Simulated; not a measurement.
**Run report: Al2H5ClO2, molecular dynamics (part 1 of 5)**

System: Al2H5ClO2.
Method: RKS B3LYP/6-31G*.

It belongs to a series of runs on one base structure; here: dynamics from the highest image of the converged band. Figures and captions count atoms from 1; the log counts them from 0 in places.

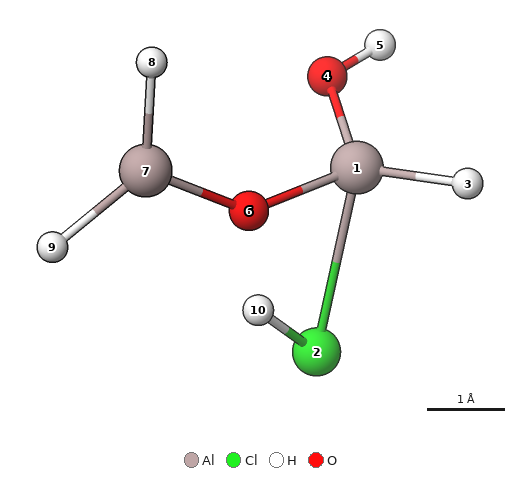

Fig. 1: The structure as given in the input (ball-and-stick view, seen at a tilt; atoms are numbered from 1 in the order of the input). Sticks mark near contacts. Bond lengths as drawn: Al–Cl 2.67 Å, Al–H 1.58 Å, Al–O 1.71 to 1.76 Å, Cl–H 1.37 Å and H–O 0.96 Å.

The input
```yaml
crystal:
  periodic: [false, false, false]
  atoms:
    - { symbol: Al, position_ang: [-0.354909, 0.319306, -0.190874] }
    - { symbol: Cl, position_ang: [0.528435, -0.024947, 2.305495] }
    - { symbol: H, position_ang: [0.975764, 0.198909, -1.025247] }
    - { symbol: O, position_ang: [-1.722676, -0.682148, -0.435883] }
    - { symbol: H, position_ang: [-1.642911, -1.522489, -0.903148] }
    - { symbol: O, position_ang: [-0.752842, 1.823021, 0.636333] }
    - { symbol: Al, position_ang: [-1.79363, 3.195878, 0.588458] }
    - { symbol: H, position_ang: [-2.448268, 3.596169, -0.795796] }
    - { symbol: H, position_ang: [-1.989636, 3.98909, 1.942435] }
    - { symbol: H, position_ang: [-0.084927, 1.138711, 1.905528] }
basis:
  gaussian: { orbitals: "6-31G*" }
hamiltonian:
  xc: b3lyp
md:
  timestep: 0.5
  n_steps: 200
  ensemble: nve
  temperature: 100.0
  initial_velocities: maxwell_boltzmann
  seed: 8154
```

Machine: 2 threads of Arm Neoverse V1, 24 GiB of memory available, shared host.

Command:
```bash
dft run input.yaml --threads 2 --pin off --max-ram 3072MiB --backend cpu --events-out ev --progress --plain --runs-dir out
```

Output
```
Engine: dft, aarch64-unknown-linux-gnu
Functional definition: B3LYP
  parameter a0 = 0.2
  parameter ax = 0.72
  parameter ac = 0.81
  exchange = (1 - a0 - ax)*slater_x + ax*b88_x + a0*exact_x
  correlation = (1 - ac)*vwn_rpa_c + ac*lyp_c
966 factors; integrals over basis functions are off by at most 4.8e-4 eV
mean field evaluation 1: about -29885.1436 eV, gradient 7.9e1 eV
mean field evaluation 2: about -29834.3939 eV, gradient 1.7e2 eV
mean field evaluation 4: about -29895.8187 eV, gradient 1.3e1 eV
mean field evaluation 8: about -29896.1567 eV, gradient 5.9e-1 eV
mean field evaluation 16: about -29896.1576 eV, gradient 2.7e-5 eV
mean field -29896.15759358 eV, -1098.6635272206 hartree, gradient 2.7e-5 eV, S^2 0.000000; 0 other end points of the search recorded, 0 dependent functions left out
the calculation of the forces begins
reference -29896.15791848 eV, -1098.6635391606 hartree; 32, 32 occupied and 65, 65 virtual orbitals, 966 factors
md step     0: t =     0.00 fs  T =   100.0 K  F+E_penalty+E_count = -29896.15759358 eV  E_kin = 0.103408 eV  conserved = -29896.05418558 eV  (26 SCF iters)
these checks for a lower state are left out or cut short: starts, cluster_reference, orbital_swaps, neighbouring_geometries, increment
966 factors; integrals over basis functions are off by at most 4.8e-4 eV
mean field -29896.15387097 eV, -1098.6633904172 hartree, gradient 7.4e-6 eV, S^2 0.000000; 0 other end points of the search recorded, 0 dependent functions left out
the calculation of the forces begins
reference -29896.15419586 eV, -1098.6634023567 hartree; 32, 32 occupied and 65, 65 virtual orbitals, 966 factors
md step     1: t =     0.50 fs  T =    96.5 K  F+E_penalty+E_count = -29896.15387097 eV  E_kin = 0.099827 eV  conserved = -29896.05404402 eV  (30 SCF iters)
[... from here on the SCF iterations and repeated set-up lines of each step are left out, up to the last step ...]
md step     2: t =     1.00 fs  T =    87.8 K  F+E_penalty+E_count = -29896.14459955 eV  E_kin = 0.090815 eV  conserved = -29896.05378412 eV  (24 SCF iters)
md step     3: t =     1.50 fs  T =    77.6 K  F+E_penalty+E_count = -29896.13372068 eV  E_kin = 0.080193 eV  conserved = -29896.05352733 eV  (23 SCF iters)
md step     4: t =     2.00 fs  T =    69.5 K  F+E_penalty+E_count = -29896.12521878 eV  E_kin = 0.071853 eV  conserved = -29896.05336625 eV  (23 SCF iters)
md step     5: t =     2.50 fs  T =    66.0 K  F+E_penalty+E_count = -29896.12162514 eV  E_kin = 0.068277 eV  conserved = -29896.05334855 eV  (25 SCF iters)
md step     6: t =     3.00 fs  T =    67.4 K  F+E_penalty+E_count = -29896.12321970 eV  E_kin = 0.069741 eV  conserved = -29896.05347827 eV  (23 SCF iters)
md step     7: t =     3.50 fs  T =    71.8 K  F+E_penalty+E_count = -29896.12796836 eV  E_kin = 0.074254 eV  conserved = -29896.05371450 eV  (23 SCF iters)
md step     8: t =     4.00 fs  T =    75.7 K  F+E_penalty+E_count = -29896.13221067 eV  E_kin = 0.078241 eV  conserved = -29896.05396969 eV  (30 SCF iters)
md step     9: t =     4.50 fs  T =    75.4 K  F+E_penalty+E_count = -29896.13208596 eV  E_kin = 0.077964 eV  conserved = -29896.05412169 eV  (30 SCF iters)
md step    10: t =     5.00 fs  T =    69.0 K  F+E_penalty+E_count = -29896.12544392 eV  E_kin = 0.071382 eV  conserved = -29896.05406154 eV  (31 SCF iters)
md step    11: t =     5.50 fs  T =    57.7 K  F+E_penalty+E_count = -29896.11344754 eV  E_kin = 0.059670 eV  conserved = -29896.05377790 eV  (30 SCF iters)
md step    12: t =     6.00 fs  T =    45.6 K  F+E_penalty+E_count = -29896.10061116 eV  E_kin = 0.047194 eV  conserved = -29896.05341686 eV  (23 SCF iters)
md step    13: t =     6.50 fs  T =    38.0 K  F+E_penalty+E_count = -29896.09249518 eV  E_kin = 0.039276 eV  conserved = -29896.05321898 eV  (23 SCF iters)
md step    14: t =     7.00 fs  T =    37.5 K  F+E_penalty+E_count = -29896.09210512 eV  E_kin = 0.038774 eV  conserved = -29896.05333117 eV  (24 SCF iters)
md step    15: t =     7.50 fs  T =    42.6 K  F+E_penalty+E_count = -29896.09773566 eV  E_kin = 0.044064 eV  conserved = -29896.05367156 eV  (23 SCF iters)
md step    16: t =     8.00 fs  T =    48.5 K  F+E_penalty+E_count = -29896.10417251 eV  E_kin = 0.050168 eV  conserved = -29896.05400452 eV  (23 SCF iters)
md step    17: t =     8.50 fs  T =    50.3 K  F+E_penalty+E_count = -29896.10619304 eV  E_kin = 0.052056 eV  conserved = -29896.05413721 eV  (30 SCF iters)
md step    18: t =     9.00 fs  T =    45.9 K  F+E_penalty+E_count = -29896.10153824 eV  E_kin = 0.047506 eV  conserved = -29896.05403239 eV  (31 SCF iters)
md step    19: t =     9.50 fs  T =    36.6 K  F+E_penalty+E_count = -29896.09161128 eV  E_kin = 0.037832 eV  conserved = -29896.05377931 eV  (24 SCF iters)
md step    20: t =    10.00 fs  T =    25.8 K  F+E_penalty+E_count = -29896.08020982 eV  E_kin = 0.026704 eV  conserved = -29896.05350605 eV  (27 SCF iters)
md step    21: t =    10.50 fs  T =    17.6 K  F+E_penalty+E_count = -29896.07155205 eV  E_kin = 0.018235 eV  conserved = -29896.05331742 eV  (23 SCF iters)
md step    22: t =    11.00 fs  T =    14.8 K  F+E_penalty+E_count = -29896.06859104 eV  E_kin = 0.015319 eV  conserved = -29896.05327251 eV  (20 SCF iters)
md step    23: t =    11.50 fs  T =    18.0 K  F+E_penalty+E_count = -29896.07203361 eV  E_kin = 0.018650 eV  conserved = -29896.05338360 eV  (24 SCF iters)
md step    24: t =    12.00 fs  T =    25.6 K  F+E_penalty+E_count = -29896.08013533 eV  E_kin = 0.026519 eV  conserved = -29896.05361657 eV  (24 SCF iters)
md step    25: t =    12.50 fs  T =    34.2 K  F+E_penalty+E_count = -29896.08927347 eV  E_kin = 0.035384 eV  conserved = -29896.05388941 eV  (24 SCF iters)
md step    26: t =    13.00 fs  T =    39.9 K  F+E_penalty+E_count = -29896.09528972 eV  E_kin = 0.041209 eV  conserved = -29896.05408088 eV  (30 SCF iters)
md step    27: t =    13.50 fs  T =    40.0 K  F+E_penalty+E_count = -29896.09540234 eV  E_kin = 0.041331 eV  conserved = -29896.05407173 eV  (30 SCF iters)
md step    28: t =    14.00 fs  T =    35.0 K  F+E_penalty+E_count = -29896.08998655 eV  E_kin = 0.036160 eV  conserved = -29896.05382652 eV  (30 SCF iters)
md step    29: t =    14.50 fs  T =    28.5 K  F+E_penalty+E_count = -29896.08298544 eV  E_kin = 0.029520 eV  conserved = -29896.05346584 eV  (23 SCF iters)
md step    30: t =    15.00 fs  T =    25.9 K  F+E_penalty+E_count = -29896.07997267 eV  E_kin = 0.026744 eV  conserved = -29896.05322850 eV  (23 SCF iters)
md step    31: t =    15.50 fs  T =    30.2 K  F+E_penalty+E_count = -29896.08455511 eV  E_kin = 0.031261 eV  conserved = -29896.05329389 eV  (23 SCF iters)
md step    32: t =    16.00 fs  T =    40.7 K  F+E_penalty+E_count = -29896.09573351 eV  E_kin = 0.042114 eV  conserved = -29896.05361959 eV  (23 SCF iters)
md step    33: t =    16.50 fs  T =    52.7 K  F+E_penalty+E_count = -29896.10852437 eV  E_kin = 0.054544 eV  conserved = -29896.05398048 eV  (23 SCF iters)
md step    34: t =    17.00 fs  T =    61.0 K  F+E_penalty+E_count = -29896.11729148 eV  E_kin = 0.063129 eV  conserved = -29896.05416270 eV  (30 SCF iters)
md step    35: t =    17.50 fs  T =    62.8 K  F+E_penalty+E_count = -29896.11901552 eV  E_kin = 0.064914 eV  conserved = -29896.05410119 eV  (30 SCF iters)
md step    36: t =    18.00 fs  T =    58.5 K  F+E_penalty+E_count = -29896.11441204 eV  E_kin = 0.060542 eV  conserved = -29896.05386999 eV  (30 SCF iters)
md step    37: t =    18.50 fs  T =    51.6 K  F+E_penalty+E_count = -29896.10691220 eV  E_kin = 0.053316 eV  conserved = -29896.05359613 eV  (23 SCF iters)
md step    38: t =    19.00 fs  T =    45.8 K  F+E_penalty+E_count = -29896.10072374 eV  E_kin = 0.047333 eV  conserved = -29896.05339031 eV  (23 SCF iters)
md step    39: t =    19.50 fs  T =    44.2 K  F+E_penalty+E_count = -29896.09906188 eV  E_kin = 0.045743 eV  conserved = -29896.05331896 eV  (23 SCF iters)
md step    40: t =    20.00 fs  T =    48.0 K  F+E_penalty+E_count = -29896.10304944 eV  E_kin = 0.049648 eV  conserved = -29896.05340166 eV  (23 SCF iters)
md step    41: t =    20.50 fs  T =    55.9 K  F+E_penalty+E_count = -29896.11138497 eV  E_kin = 0.057772 eV  conserved = -29896.05361315 eV  (23 SCF iters)
md step    42: t =    21.00 fs  T =    64.7 K  F+E_penalty+E_count = -29896.12077121 eV  E_kin = 0.066890 eV  conserved = -29896.05388116 eV  (27 SCF iters)
md step    43: t =    21.50 fs  T =    70.6 K  F+E_penalty+E_count = -29896.12710283 eV  E_kin = 0.073011 eV  conserved = -29896.05409222 eV  (30 SCF iters)
md step    44: t =    22.00 fs  T =    70.7 K  F+E_penalty+E_count = -29896.12727029 eV  E_kin = 0.073146 eV  conserved = -29896.05412420 eV  (31 SCF iters)
md step    45: t =    22.50 fs  T =    64.9 K  F+E_penalty+E_count = -29896.12100629 eV  E_kin = 0.067086 eV  conserved = -29896.05392002 eV  (31 SCF iters)
md step    46: t =    23.00 fs  T =    56.2 K  F+E_penalty+E_count = -29896.11164044 eV  E_kin = 0.058074 eV  conserved = -29896.05356672 eV  (23 SCF iters)
md step    47: t =    23.50 fs  T =    49.7 K  F+E_penalty+E_count = -29896.10466139 eV  E_kin = 0.051376 eV  conserved = -29896.05328519 eV  (23 SCF iters)
md step    48: t =    24.00 fs  T =    49.4 K  F+E_penalty+E_count = -29896.10436211 eV  E_kin = 0.051084 eV  conserved = -29896.05327836 eV  (23 SCF iters)
md step    49: t =    24.50 fs  T =    55.4 K  F+E_penalty+E_count = -29896.11084346 eV  E_kin = 0.057290 eV  conserved = -29896.05355304 eV  (23 SCF iters)
md step    50: t =    25.00 fs  T =    63.8 K  F+E_penalty+E_count = -29896.11991599 eV  E_kin = 0.066003 eV  conserved = -29896.05391298 eV  (23 SCF iters)
md step    51: t =    25.50 fs  T =    69.5 K  F+E_penalty+E_count = -29896.12599255 eV  E_kin = 0.071860 eV  conserved = -29896.05413243 eV  (30 SCF iters)
md step    52: t =    26.00 fs  T =    69.0 K  F+E_penalty+E_count = -29896.12550904 eV  E_kin = 0.071395 eV  conserved = -29896.05411428 eV  (31 SCF iters)
md step    53: t =    26.50 fs  T =    62.5 K  F+E_penalty+E_count = -29896.11851392 eV  E_kin = 0.064606 eV  conserved = -29896.05390803 eV  (30 SCF iters)
md step    54: t =    27.00 fs  T =    52.6 K  F+E_penalty+E_count = -29896.10803411 eV  E_kin = 0.054401 eV  conserved = -29896.05363330 eV  (24 SCF iters)
md step    55: t =    27.50 fs  T =    43.4 K  F+E_penalty+E_count = -29896.09827369 eV  E_kin = 0.044869 eV  conserved = -29896.05340474 eV  (23 SCF iters)
md step    56: t =    28.00 fs  T =    38.2 K  F+E_penalty+E_count = -29896.09279689 eV  E_kin = 0.039500 eV  conserved = -29896.05329716 eV  (23 SCF iters)
md step    57: t =    28.50 fs  T =    38.6 K  F+E_penalty+E_count = -29896.09329762 eV  E_kin = 0.039958 eV  conserved = -29896.05333988 eV  (23 SCF iters)
md step    58: t =    29.00 fs  T =    44.1 K  F+E_penalty+E_count = -29896.09910468 eV  E_kin = 0.045586 eV  conserved = -29896.05351884 eV  (23 SCF iters)
md step    59: t =    29.50 fs  T =    51.9 K  F+E_penalty+E_count = -29896.10741724 eV  E_kin = 0.053641 eV  conserved = -29896.05377598 eV  (23 SCF iters)
md step    60: t =    30.00 fs  T =    58.3 K  F+E_penalty+E_count = -29896.11426729 eV  E_kin = 0.060257 eV  conserved = -29896.05401071 eV  (23 SCF iters)
md step    61: t =    30.50 fs  T =    60.0 K  F+E_penalty+E_count = -29896.11613451 eV  E_kin = 0.062032 eV  conserved = -29896.05410216 eV  (30 SCF iters)
md step    62: t =    31.00 fs  T =    55.9 K  F+E_penalty+E_count = -29896.11180572 eV  E_kin = 0.057837 eV  conserved = -29896.05396895 eV  (30 SCF iters)
md step    63: t =    31.50 fs  T =    48.2 K  F+E_penalty+E_count = -29896.10352836 eV  E_kin = 0.049878 eV  conserved = -29896.05365041 eV  (27 SCF iters)
md step    64: t =    32.00 fs  T =    41.5 K  F+E_penalty+E_count = -29896.09628871 eV  E_kin = 0.042957 eV  conserved = -29896.05333145 eV  (23 SCF iters)
md step    65: t =    32.50 fs  T =    40.4 K  F+E_penalty+E_count = -29896.09496591 eV  E_kin = 0.041732 eV  conserved = -29896.05323403 eV  (23 SCF iters)
md step    66: t =    33.00 fs  T =    46.0 K  F+E_penalty+E_count = -29896.10103482 eV  E_kin = 0.047602 eV  conserved = -29896.05343311 eV  (24 SCF iters)
md step    67: t =    33.50 fs  T =    55.8 K  F+E_penalty+E_count = -29896.11146565 eV  E_kin = 0.057678 eV  conserved = -29896.05378779 eV  (23 SCF iters)
md step    68: t =    34.00 fs  T =    64.5 K  F+E_penalty+E_count = -29896.12079512 eV  E_kin = 0.066727 eV  conserved = -29896.05406816 eV  (30 SCF iters)
md step    69: t =    34.50 fs  T =    68.1 K  F+E_penalty+E_count = -29896.12457223 eV  E_kin = 0.070441 eV  conserved = -29896.05413145 eV  (30 SCF iters)
md step    70: t =    35.00 fs  T =    65.4 K  F+E_penalty+E_count = -29896.12160190 eV  E_kin = 0.067617 eV  conserved = -29896.05398468 eV  (30 SCF iters)
md step    71: t =    35.50 fs  T =    58.3 K  F+E_penalty+E_count = -29896.11396686 eV  E_kin = 0.060237 eV  conserved = -29896.05372977 eV  (24 SCF iters)
md step    72: t =    36.00 fs  T =    50.3 K  F+E_penalty+E_count = -29896.10553161 eV  E_kin = 0.052047 eV  conserved = -29896.05348419 eV  (23 SCF iters)
md step    73: t =    36.50 fs  T =    45.2 K  F+E_penalty+E_count = -29896.10010668 eV  E_kin = 0.046772 eV  conserved = -29896.05333500 eV  (24 SCF iters)
md step    74: t =    37.00 fs  T =    45.2 K  F+E_penalty+E_count = -29896.10003403 eV  E_kin = 0.046708 eV  conserved = -29896.05332622 eV  (23 SCF iters)
md step    75: t =    37.50 fs  T =    50.3 K  F+E_penalty+E_count = -29896.10545222 eV  E_kin = 0.051992 eV  conserved = -29896.05345981 eV  (24 SCF iters)
md step    76: t =    38.00 fs  T =    58.6 K  F+E_penalty+E_count = -29896.11426370 eV  E_kin = 0.060568 eV  conserved = -29896.05369593 eV  (23 SCF iters)
md step    77: t =    38.50 fs  T =    66.6 K  F+E_penalty+E_count = -29896.12280170 eV  E_kin = 0.068850 eV  conserved = -29896.05395186 eV  (23 SCF iters)
md step    78: t =    39.00 fs  T =    70.7 K  F+E_penalty+E_count = -29896.12717914 eV  E_kin = 0.073066 eV  conserved = -29896.05411268 eV  (30 SCF iters)
md step    79: t =    39.50 fs  T =    68.7 K  F+E_penalty+E_count = -29896.12508823 eV  E_kin = 0.071014 eV  conserved = -29896.05407421 eV  (30 SCF iters)
md step    80: t =    40.00 fs  T =    61.4 K  F+E_penalty+E_count = -29896.11734028 eV  E_kin = 0.063521 eV  conserved = -29896.05381972 eV  (30 SCF iters)
md step    81: t =    40.50 fs  T =    52.7 K  F+E_penalty+E_count = -29896.10800172 eV  E_kin = 0.054525 eV  conserved = -29896.05347699 eV  (23 SCF iters)
md step    82: t =    41.00 fs  T =    47.5 K  F+E_penalty+E_count = -29896.10236547 eV  E_kin = 0.049097 eV  conserved = -29896.05326886 eV  (23 SCF iters)
md step    83: t =    41.50 fs  T =    48.6 K  F+E_penalty+E_count = -29896.10359932 eV  E_kin = 0.050253 eV  conserved = -29896.05334650 eV  (23 SCF iters)
md step    84: t =    42.00 fs  T =    55.0 K  F+E_penalty+E_count = -29896.11052238 eV  E_kin = 0.056868 eV  conserved = -29896.05365403 eV  (24 SCF iters)
md step    85: t =    42.50 fs  T =    62.3 K  F+E_penalty+E_count = -29896.11842266 eV  E_kin = 0.064443 eV  conserved = -29896.05398014 eV  (28 SCF iters)
md step    86: t =    43.00 fs  T =    65.8 K  F+E_penalty+E_count = -29896.12219554 eV  E_kin = 0.068062 eV  conserved = -29896.05413393 eV  (30 SCF iters)
md step    87: t =    43.50 fs  T =    63.1 K  F+E_penalty+E_count = -29896.11927100 eV  E_kin = 0.065209 eV  conserved = -29896.05406219 eV  (30 SCF iters)
md step    88: t =    44.00 fs  T =    54.8 K  F+E_penalty+E_count = -29896.11054350 eV  E_kin = 0.056708 eV  conserved = -29896.05383551 eV  (24 SCF iters)
md step    89: t =    44.50 fs  T =    44.3 K  F+E_penalty+E_count = -29896.09939137 eV  E_kin = 0.045820 eV  conserved = -29896.05357090 eV  (23 SCF iters)
md step    90: t =    45.00 fs  T =    35.3 K  F+E_penalty+E_count = -29896.08988788 eV  E_kin = 0.036517 eV  conserved = -29896.05337039 eV  (23 SCF iters)
md step    91: t =    45.50 fs  T =    30.8 K  F+E_penalty+E_count = -29896.08517056 eV  E_kin = 0.031875 eV  conserved = -29896.05329585 eV  (20 SCF iters)
md step    92: t =    46.00 fs  T =    32.0 K  F+E_penalty+E_count = -29896.08641436 eV  E_kin = 0.033047 eV  conserved = -29896.05336736 eV  (23 SCF iters)
md step    93: t =    46.50 fs  T =    37.6 K  F+E_penalty+E_count = -29896.09249589 eV  E_kin = 0.038932 eV  conserved = -29896.05356348 eV  (23 SCF iters)
md step    94: t =    47.00 fs  T =    45.0 K  F+E_penalty+E_count = -29896.10035178 eV  E_kin = 0.046531 eV  conserved = -29896.05382062 eV  (24 SCF iters)
md step    95: t =    47.50 fs  T =    50.3 K  F+E_penalty+E_count = -29896.10603326 eV  E_kin = 0.051998 eV  conserved = -29896.05403508 eV  (30 SCF iters)
md step    96: t =    48.00 fs  T =    50.5 K  F+E_penalty+E_count = -29896.10636011 eV  E_kin = 0.052270 eV  conserved = -29896.05409012 eV  (30 SCF iters)
md step    97: t =    48.50 fs  T =    45.2 K  F+E_penalty+E_count = -29896.10069629 eV  E_kin = 0.046776 eV  conserved = -29896.05392071 eV  (30 SCF iters)
md step    98: t =    49.00 fs  T =    37.0 K  F+E_penalty+E_count = -29896.09184060 eV  E_kin = 0.038250 eV  conserved = -29896.05359038 eV  (24 SCF iters)
md step    99: t =    49.50 fs  T =    30.6 K  F+E_penalty+E_count = -29896.08494239 eV  E_kin = 0.031644 eV  conserved = -29896.05329796 eV  (23 SCF iters)
md step   100: t =    50.00 fs  T =    30.2 K  F+E_penalty+E_count = -29896.08446544 eV  E_kin = 0.031215 eV  conserved = -29896.05325065 eV  (22 SCF iters)
md step   101: t =    50.50 fs  T =    36.4 K  F+E_penalty+E_count = -29896.09112274 eV  E_kin = 0.037635 eV  conserved = -29896.05348765 eV  (23 SCF iters)
md step   102: t =    51.00 fs  T =    45.9 K  F+E_penalty+E_count = -29896.10130663 eV  E_kin = 0.047464 eV  conserved = -29896.05384285 eV  (23 SCF iters)
md step   103: t =    51.50 fs  T =    53.6 K  F+E_penalty+E_count = -29896.10953764 eV  E_kin = 0.055446 eV  conserved = -29896.05409136 eV  (30 SCF iters)
md step   104: t =    52.00 fs  T =    55.8 K  F+E_penalty+E_count = -29896.11185272 eV  E_kin = 0.057739 eV  conserved = -29896.05411382 eV  (31 SCF iters)
md step   105: t =    52.50 fs  T =    52.0 K  F+E_penalty+E_count = -29896.10770668 eV  E_kin = 0.053769 eV  conserved = -29896.05393727 eV  (31 SCF iters)
md step   106: t =    53.00 fs  T =    44.5 K  F+E_penalty+E_count = -29896.09967726 eV  E_kin = 0.046006 eV  conserved = -29896.05367164 eV  (23 SCF iters)
md step   107: t =    53.50 fs  T =    37.1 K  F+E_penalty+E_count = -29896.09182711 eV  E_kin = 0.038394 eV  conserved = -29896.05343328 eV  (26 SCF iters)
md step   108: t =    54.00 fs  T =    33.4 K  F+E_penalty+E_count = -29896.08787186 eV  E_kin = 0.034567 eV  conserved = -29896.05330458 eV  (23 SCF iters)
md step   109: t =    54.50 fs  T =    35.3 K  F+E_penalty+E_count = -29896.08983638 eV  E_kin = 0.036512 eV  conserved = -29896.05332398 eV  (24 SCF iters)
md step   110: t =    55.00 fs  T =    42.5 K  F+E_penalty+E_count = -29896.09741369 eV  E_kin = 0.043927 eV  conserved = -29896.05348660 eV  (23 SCF iters)
```
